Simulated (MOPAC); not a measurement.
# C2H6Br2Si2 (SMILES C=C[Si]([SiH3])(Br)Br): PM6-D3

Aim: the vertical ionisation energy of C2H6Br2Si2 at PM6-D3, from 2 runs. 

The calculation is run with MOPAC 23.2.5.

8 further runs of the same task are left out: 8 set aside as unsound or not needed.

## (1) The molecule

C2H6Br2Si2 has 12 atoms, charge 0, and is taken as a singlet. SMILES: `C=C[Si]([SiH3])(Br)Br`. The shape was relaxed beforehand at PM6-D3. This is one conformer, not always the lowest.

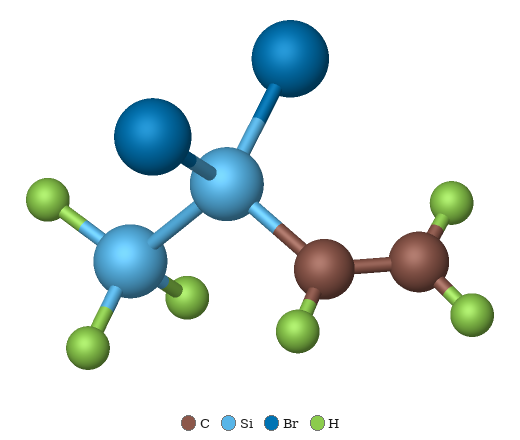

Viewed from a chosen angle; carbon brown, silicon blue, bromine blue, hydrogen green.

## (2) The harmonic vibrations at PM6-D3

mol.mop

```
PM6-D3 FORCE THERMO AUX(PRECISION=6) THREADS=1
C2H6Br2Si2

C     -1.139231 1    -1.727710 1     1.042878 1
C     -1.091737 1    -0.627080 1     0.294226 1
Si     0.128685 1     0.758757 1     0.425613 1
Si     1.236739 1     0.814375 1    -1.394575 1
Br     1.530269 1     0.384471 1     2.120262 1
Br    -1.055281 1     2.619690 1     0.722936 1
H     -1.885066 1    -2.505482 1     0.905766 1
H     -0.453156 1    -1.952049 1     1.855012 1
H     -1.847112 1    -0.476433 1    -0.500255 1
H      2.284277 1     1.892388 1    -1.414624 1
H      1.921318 1    -0.513843 1    -1.579714 1
H      0.317414 1     1.031698 1    -2.565694 1
```

Command:

```bash
$ mopac mol.mop
```

mol.out:

```text
MOPAC v23.2.5
PM6-D3 CALCULATION RESULTS
[...]
           Empirical Formula: C2 H6 Si2 Br2  =    12 atoms
      MOLECULAR POINT GROUP   :   C1
[...]
 DIPOLE           X         Y         Z       TOTAL
 POINT-CHG.     0.110    -1.639     2.866     3.303
 HYBRID        -0.799     0.015    -1.319     1.542
 SUM           -0.689    -1.624     1.547     2.347
          GRADIENT NORM =   0.10730
[...]
          ZERO POINT ENERGY      40.839 KCAL/MOL
[...]
 FREQUENCY            34.00         C  1 -- C  2         +36.3% (999.0%)      0.0%
[...]
 FREQUENCY            63.74         Si 3 -- Si 4         +15.8% (504.7%)      0.1%
[...]
 FREQUENCY          2091.86         Si 4 -- H 10         +66.9% ( 82.0%)     99.5%
[...]
 FREQUENCY          2685.10         C  2 -- H  9         +63.6% ( 81.5%)     99.7%
[...]
 FREQUENCY          2711.13         C  1 -- H  8         +33.8% ( 59.2%)     98.4%
[...]
 FREQUENCY          2765.51         C  1 -- H  7         +49.7% ( 70.3%)     94.5%
[...]
   TEMP. (K)   PARTITION FUNCTION   H.O.F.    ENTHALPY  HEAT CAPACITY ENTROPY
                                   KCAL/MOL   CAL/MOLE    CAL/K/MOL  CAL/K/MOL
 298.00  VIB.     0.8437D+04                  4994.9733    27.9784    34.7267
         ROT.     0.1362D+07                   888.2803     2.9808    31.0489
         INT.     0.1149D+11                  5883.2536    30.9592    65.7756
         TRA.     0.3731D+28                  1480.4672     4.9680    42.3996
         TOT.                      -39.436    7363.7208    35.9272   108.1752
 200.00  VIB.     0.4452D+03                  2537.9412    21.9433    24.8087
         ROT.     0.7488D+06                   596.1613     2.9808    29.8602
[...]
           FORCE CONSTANT IN CARTESIAN COORDINATES (Millidynes/A)
    ATOM   CHEMICAL       X               Y               Z
   NUMBER   SYMBOL  FORCE CONSTANT  FORCE CONSTANT  FORCE CONSTANT
      1       C       15.664279        6.242541        2.089472
      2       C       15.264418        5.601596        1.580518
      3      Si        2.987118        3.386629        2.341818
      4      Si        3.730927        3.898900        3.264970
      5      Br        0.520719        1.111806        0.122930
      6      Br        0.624938        0.148324        0.968026
      7       H        1.853302        3.025426        0.336244
      8       H        1.976986        2.945887        0.351999
      9       H        1.559483        3.167179        0.343023
     10       H        1.131697        1.594876        0.259516
[...]
 * JOB ENDED NORMALLY *
[...]
```

Wall time 1.3 s (1 thread of Intel Xeon Platinum 8259CL at 2.50GHz (Skylake/Cascade Lake), shared host).

## (3) The doublet cation: the energy at PM6-D3

input.mop

```
PM6-D3 CHARGE=1 UHF DOUBLET DISP 1SCF AUX(PRECISION=6) T=10M THREADS=1
C2H6Br2Si2

C -1.139231 1 -1.727710 1 1.042878 1
C -1.091737 1 -0.627080 1 0.294226 1
Si 0.128685 1 0.758757 1 0.425613 1
Si 1.236739 1 0.814375 1 -1.394575 1
Br 1.530269 1 0.384471 1 2.120262 1
Br -1.055281 1 2.619690 1 0.722936 1
H -1.885066 1 -2.505482 1 0.905766 1
H -0.453156 1 -1.952049 1 1.855012 1
H -1.847112 1 -0.476433 1 -0.500255 1
H 2.284277 1 1.892388 1 -1.414624 1
H 1.921318 1 -0.513843 1 -1.579714 1
H 0.317414 1 1.031698 1 -2.565694 1
```

Command:

```bash
$ mopac input.mop
```

input.out, shortened:

```text
MOPAC v23.2.5
PM6-D3 CALCULATION RESULTS
[...]
           Empirical Formula: C2 H6 Si2 Br2  =    12 atoms
      MOLECULAR POINT GROUP   :   C1
[...]
     SCF FIELD WAS ACHIEVED
[...]
                              SUM =        162.52359 KCAL/MOL = FINAL HEAT OF FORMATION
          TOTAL ENERGY            =       -921.51957 EV
          ELECTRONIC ENERGY       =      -3261.85448 EV
          CORE-CORE REPULSION     =       2340.33491 EV
          COSMO AREA              =        182.82 SQUARE ANGSTROMS
          COSMO VOLUME            =        193.12 CUBIC ANGSTROMS
          IONIZATION POTENTIAL    =         13.649577 EV
          ALPHA SOMO LUMO (EV)    =        -13.650 -5.766
          BETA  SOMO LUMO (EV)    =        -14.608 -8.551
          NO. OF ALPHA ELECTRONS  =         18
          NO. OF BETA  ELECTRONS  =         17
          MOLECULAR WEIGHT        =        246.0484         POINT GROUP:  C1
[...]
                             CARTESIAN COORDINATES
   1    C       -1.139231000    -1.727710000     1.042878000
[...]
              NET ATOMIC CHARGES AND DIPOLE CONTRIBUTIONS
  ATOM NO.   TYPE          CHARGE      No. of ELECS.   s-Pop       p-Pop       d-Pop
    1          C          -0.044080        4.0441     1.13001     2.91407
    2          C          -0.541503        4.5415     1.13747     3.40403
    3         Si           0.739867        3.2601     1.15720     1.49005     0.61288
    4         Si           0.504746        3.4953     1.20902     1.85397     0.43226
    5         Br          -0.088447        7.0884     1.95823     5.12567     0.00455
    6         Br          -0.066426        7.0664     1.95738     5.10465     0.00439
    7          H           0.164298        0.8357     0.83570
    8          H           0.152060        0.8479     0.84794
    9          H           0.208776        0.7912     0.79122
   10          H          -0.010289        1.0103     1.01029
   11          H          -0.009354        1.0094     1.00935
   12          H          -0.009649        1.0096     1.00965
 DIPOLE           X         Y         Z       TOTAL
 POINT-CHG.     1.365    -3.277    -6.310     7.241
 HYBRID        -0.753     0.005     1.164     1.386
 SUM            0.613    -3.272    -5.146     6.129
[...]
                    (S**2)  =    0.761102
[...]
 * JOB ENDED NORMALLY *
[...]
```

Run time: 0.08 s. Hardware: 1 thread of Intel Xeon Platinum 8259CL at 2.50GHz (Skylake/Cascade Lake), shared host.

## (4) Summary of results

Level: PM6-D3.

```
                                          quantity           value
                  run 2, PM6-D3: heat of formation  -39.4 kcal/mol
         run 2, PM6-D3: lowest harmonic wavenumber         34 cm⁻¹
        run 2, PM6-D3: highest harmonic wavenumber       2766 cm⁻¹
                  run 2, PM6-D3: zero-point energy    170.9 kJ/mol
                      doublet cation: total energy    -33.86522 Eh
        doublet cation: HOMO energy (over α and β)       -13.65 eV
        doublet cation: LUMO energy (over α and β)        -8.55 eV
                 doublet cation: dispersion energy   -18.59 kJ/mol
                 doublet cation: heat of formation  162.5 kcal/mol
                              doublet cation: ⟨S²⟩           0.761
vertical ionisation energy (to the doublet cation)        8.758 eV
```

What this shows: The vertical ionisation energy comes to 8.76 eV (202 kcal/mol). All 30 modes (run 2, PM6-D3) are real, so the shape is a minimum at this level.
